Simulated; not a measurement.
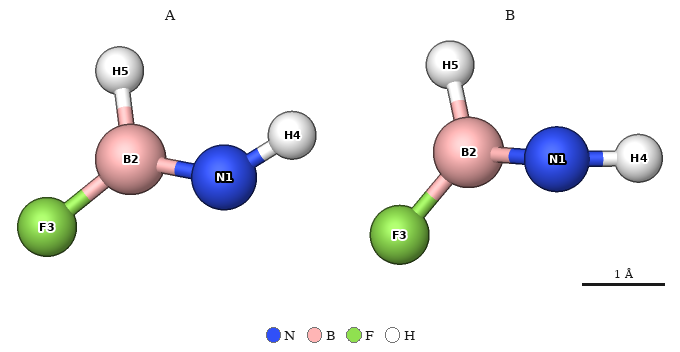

Two geometries of BNH₂F (multiplicity 2), drawn at one scale. One is the start of a relaxation, the other its converged end. A ball-and-stick model, seen at a tilt.

Method: UKS PBE0-D4/def2-SVP. Settings: collinear spin; force threshold 0.02 eV/Å; at most 50 steps.

Q: Which of the two is the end point?

A: Structure B is the relaxed one. The run was meant to prepare an end point of a later path (hydrogen shift) calculation, from a guessed geometry; whether the relaxed structure still is that end point isn't judged here. The largest move after the best rigid fit is that of N1, 0.34 Å. Largest moves by element: N 0.34 Å, H 0.32 Å, F 0.19 Å, B 0.09 Å. Among the contacts that change: N1–B2 1.326 → 1.398 Å, N1–H4 0.998 → 1.017 Å, B2–H5 1.201 → 1.216 Å. Bond angles that change, for instance: B2–N1–H4 136.5° → 130.0°, N1–B2–F3 128.3° → 122.3°, F3–B2–H5 115.4° → 119.3°. Among other motions, groups turn about N1–B2 by about 70°. After 14 accepted moves (18 points after the start) the energy has fallen by 16.4 kJ/mol. The largest force component goes from 2.2 to 0.0079 eV/Å. The line search rejected the trial steps at points 5, 9, 11, 14 of the run, counted from 0.

Cost: the PBE0-D4/def2-SVP relaxation behind this (5 atoms in its input) took 37 s of wall time on one thread of Arm Neoverse V1, with a peak memory of 0.13 GiB. Launch command: `dft run input.yaml --threads 1 --pin off --max-ram 2048MiB --backend cpu --events-out ev --progress --plain --runs-dir out`. The host was shared, and the program was a development build.
